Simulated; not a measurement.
**C4H10S (methyl propyl sulfide) at revPBE/6-31G(d) (spherical functions)**

Aim: the vertical singlet–triplet gap of C4H10S (methyl propyl sulfide) at revPBE/6-31G* (spherical functions), from 2 runs. 

The results are computed with an electronic-structure code.

53 further runs of the same task are left out: 53 set aside as unsound or not needed. Runs told in other sessions of the task aren't counted.

## 1. Starting point

C4H10S has 15 atoms, charge 0, and is taken as a singlet. As SMILES, `CCCSC`. The coordinates come from a PBE0-D4/def2-TZVP relaxation. This is one conformer, not always the lowest.

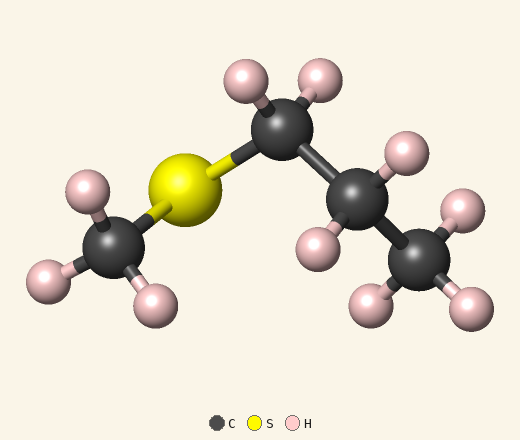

The structure, seen from a chosen angle (carbon dark grey, sulfur yellow, hydrogen pink).

## 2. The energy at revPBE/6-31G(d) (spherical functions)

File molecule.yaml:

```yaml
crystal:
  periodic: [false, false, false]
  atoms:
    - {symbol: C, position_ang: [-0.739520, -0.123370, 1.833150]}
    - {symbol: C, position_ang: [0.491380, 0.175920, 0.997830]}
    - {symbol: C, position_ang: [0.743120, -0.840600, -0.105440]}
    - {symbol: S, position_ang: [-0.533670, -0.946130, -1.378870]}
    - {symbol: C, position_ang: [-0.295490, 0.629320, -2.208690]}
    - {symbol: H, position_ang: [-0.648420, -1.093390, 2.330540]}
    - {symbol: H, position_ang: [-0.887110, 0.634600, 2.605290]}
    - {symbol: H, position_ang: [-1.635060, -0.154790, 1.209150]}
    - {symbol: H, position_ang: [1.379890, 0.198540, 1.639650]}
    - {symbol: H, position_ang: [0.413650, 1.177040, 0.561470]}
    - {symbol: H, position_ang: [1.701160, -0.651090, -0.598470]}
    - {symbol: H, position_ang: [0.793900, -1.849410, 0.315350]}
    - {symbol: H, position_ang: [0.728890, 0.727910, -2.574320]}
    - {symbol: H, position_ang: [-0.973210, 0.640870, -3.062900]}
    - {symbol: H, position_ang: [-0.539510, 1.474610, -1.563750]}
basis:
  gaussian:
    orbitals: 6-31G_st_-spherical.json
hamiltonian:
  xc: {name: revPBE}
accuracy: high
output: {orbitals: {seedname: orbitals}}
```

The basis set 6-31G* is read from a file made from the Basis Set Exchange's data (not shown).

Launch:

```bash
dft run molecule.yaml --threads 1 --pin off --max-ram 3480MiB --events-out events.jsonl --progress --plain --runs-dir runs
```

Log:

```text
Warning: RAYON_NUM_THREADS=1 ignored (pool sized by the plan → 1); use --threads N
Functional definition: revPBE
  name "revPBE"
  parameter kappa = 1.245
  parameter beta = 0.06672455060314922
  exchange = pbe_x(kappa = kappa, mu = beta*pi^2/3)
  correlation = pbe_c(beta = beta)
2406 factors; integrals over basis functions are off by at most 3.8e-9 eV
mean field evaluation 1: about -15131.7264 eV, gradient 6.7e1 eV
mean field evaluation 2: about -15117.3623 eV, gradient 9.7e1 eV
mean field evaluation 4: about -15142.7239 eV, gradient 4.3e0 eV
mean field evaluation 8: about -15142.7541 eV, gradient 8.0e-2 eV
mean field evaluation 16: about -15142.7541 eV, gradient 6.0e-6 eV
mean field -15142.75407976 eV, -556.4859483039 hartree, gradient 1.6e-8 eV, S^2 0.000000; 0 other end points of the search recorded, 0 dependent functions left out
reference -15142.75408315 eV, -556.4859484285 hartree; 25, 25 occupied and 69, 69 virtual orbitals, 2406 factors
Total energy: -15142.75408315 eV, -556.4859484285 hartree
```

Run time: 6 s. Hardware: 1 thread of Intel Xeon 6975P-C (Granite Rapids), shared host; peak memory 0.29 GiB.

## 3. The triplet

File run.yaml:

```yaml
crystal:
  periodic: [false, false, false]
  atoms:
    - {symbol: C, position_ang: [-0.739520, -0.123370, 1.833150]}
    - {symbol: C, position_ang: [0.491380, 0.175920, 0.997830]}
    - {symbol: C, position_ang: [0.743120, -0.840600, -0.105440]}
    - {symbol: S, position_ang: [-0.533670, -0.946130, -1.378870]}
    - {symbol: C, position_ang: [-0.295490, 0.629320, -2.208690]}
    - {symbol: H, position_ang: [-0.648420, -1.093390, 2.330540]}
    - {symbol: H, position_ang: [-0.887110, 0.634600, 2.605290]}
    - {symbol: H, position_ang: [-1.635060, -0.154790, 1.209150]}
    - {symbol: H, position_ang: [1.379890, 0.198540, 1.639650]}
    - {symbol: H, position_ang: [0.413650, 1.177040, 0.561470]}
    - {symbol: H, position_ang: [1.701160, -0.651090, -0.598470]}
    - {symbol: H, position_ang: [0.793900, -1.849410, 0.315350]}
    - {symbol: H, position_ang: [0.728890, 0.727910, -2.574320]}
    - {symbol: H, position_ang: [-0.973210, 0.640870, -3.062900]}
    - {symbol: H, position_ang: [-0.539510, 1.474610, -1.563750]}
basis:
  gaussian:
    orbitals: 6-31G_st_-spherical.json
output: {orbitals: {seedname: orbitals}}
magnetization:
  spin_polarized: true
  initial_magnetization: 2
accuracy: high
hamiltonian:
  xc: {name: revPBE}
```

The basis set 6-31G* is read from a file made from the Basis Set Exchange's data (not shown).

Launch:

```bash
dft run run.yaml --threads 1 --pin off --max-ram 3480MiB --events-out events.jsonl --progress --plain --runs-dir runs
```

Log:

```text
Warning: RAYON_NUM_THREADS=1 ignored (pool sized by the plan → 1); use --threads N
Functional definition: revPBE
  name "revPBE"
  parameter kappa = 1.245
  parameter beta = 0.06672455060314922
  exchange = pbe_x(kappa = kappa, mu = beta*pi^2/3)
  correlation = pbe_c(beta = beta)
2406 factors; integrals over basis functions are off by at most 3.8e-9 eV
mean field evaluation 1: about -15125.1437 eV, gradient 5.0e1 eV
mean field evaluation 2: about -15095.7750 eV, gradient 8.3e1 eV
mean field evaluation 4: about -15137.2582 eV, gradient 6.1e0 eV
mean field evaluation 8: about -15137.4694 eV, gradient 4.2e-1 eV
mean field evaluation 16: about -15137.4539 eV, gradient 7.7e-4 eV
mean field evaluation 32: about -15136.5397 eV, gradient 1.8e0 eV
mean field -15137.45391177 eV, -556.2911707226 hartree, gradient 6.2e-8 eV, S^2 2.002101; 2 other end points of the search recorded, 0 dependent functions left out
reference -15137.45391539 eV, -556.2911708558 hartree; 26, 24 occupied and 68, 70 virtual orbitals, 2406 factors
Total energy: -15137.45391539 eV, -556.2911708558 hartree
```

Wall time 12 s (1 thread of Intel Xeon 6975P-C (Granite Rapids), shared host); peak memory 0.39 GiB.

## 4. Summary of results

Level: revPBE/6-31G* (spherical functions).

| quantity | value |
| --- | --- |
| singlet: total energy | -556.48595 Eh |
| singlet: HOMO energy | -4.80 eV |
| singlet: LUMO energy | 0.75 eV |
| singlet: HOMO–LUMO gap | 5.55 eV |
| triplet: total energy | -556.29117 Eh |
| triplet: HOMO energy (highest over α and β) | 0.14 eV |
| triplet: ⟨S²⟩ | 2.002 |
| vertical energy of the triplet above the singlet | 5.300 eV |

In words: At this shape the triplet lies 5.30 eV (511 kJ/mol) above the singlet.
